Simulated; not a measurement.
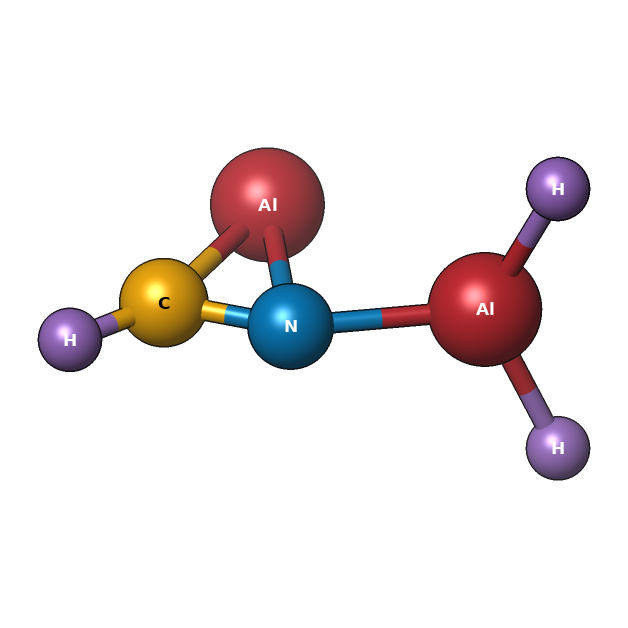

The picture shows a molecular structure as a ball-and-stick model. Every bond is drawn as one stick, whatever its order.

The geometry was computed by an optimisation with PBE0-D4/def2-TZVP. No frequency run is at hand to confirm it as a minimum.

Give the formula.

Answer. CH₃Al₂N, 7 atoms: 1 carbon, 3 hydrogen, 2 aluminium and 1 nitrogen.

Count the bonded pairs by element.

Answer. 2 Al–H, 2 Al–N, 1 C–Al, 1 C–N, 1 C–H. Sticks follow a distance rule.

How many atoms are distinct by symmetry?

Answer. 6: 1 Al, 1 Al, 1 C, 1 N, 2 H, 1 H.

Which point group does it belong to?

Answer. Cs.

Time and hardware: the PBE0-D4/def2-TZVP run behind this (7 atoms in its input) needed 35 s of wall time on 2 threads of Arm Neoverse V1. The host was shared with other jobs. The program was a development build.
